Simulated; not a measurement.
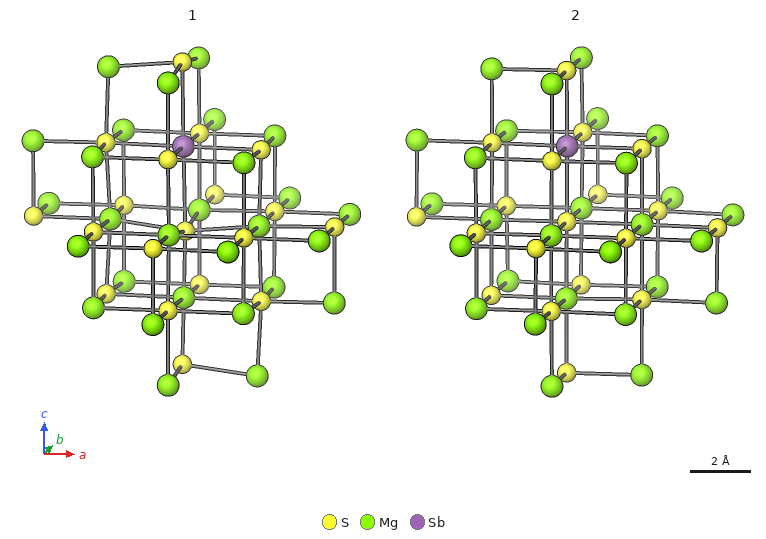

Two geometries of a defect cell of composition S₃₂Mg₃₁Sb (cell charge −1), drawn at one scale. One is the start of a relaxation, the other its converged end. A ball-and-stick model of the atoms within 5.8 Å of the atom that moves most (axes of the cell of the calculation (origin shifted)), seen slightly off an axis.

The calculation used DFT, PBEsol, PAW, plane waves. (plane-wave cutoff 420 eV; k-point mesh 1 × 1 × 1; mesh shifted by (0.25, 0.25, 0.25); no spin polarisation; atoms relaxed in a fixed cell; force threshold 0.03 eV/Å; at most 80 steps)

> Which one is relaxed?

Structure 1 is the relaxed one. The largest move is that of an S atom, 0.33 Å roughly along −c. By element the largest moves are S 0.33 Å, Mg 0.08 Å, Sb 0.04 Å. The cell doesn't change. Near-neighbour distances that change, for instance: Mg–S 2.633 → 2.279 Å, S–Sb 2.590 → 2.906 Å, Mg–S 2.539 → 2.281 Å, S–Sb 2.571 → 2.678 Å. Bond angles that change, for instance: Mg–S–Mg 179.5° → 166.7°, S–Mg–S 89.2° → 100.6°, S–Mg–S 89.4° → 100.0°. The energy falls by 0.735 eV per cell of the calculation in 10 geometry steps. Largest force component: 1.1 eV/Å at the start, 0.019 eV/Å at the end. Cost: 7.2 s on 1 × NVIDIA GB200 with 8 threads of Arm Neoverse-V2, peak memory 1.9 GiB.

Limits of the set-up: the cell is charged, on a uniform background, and energies carry no finite-size correction.
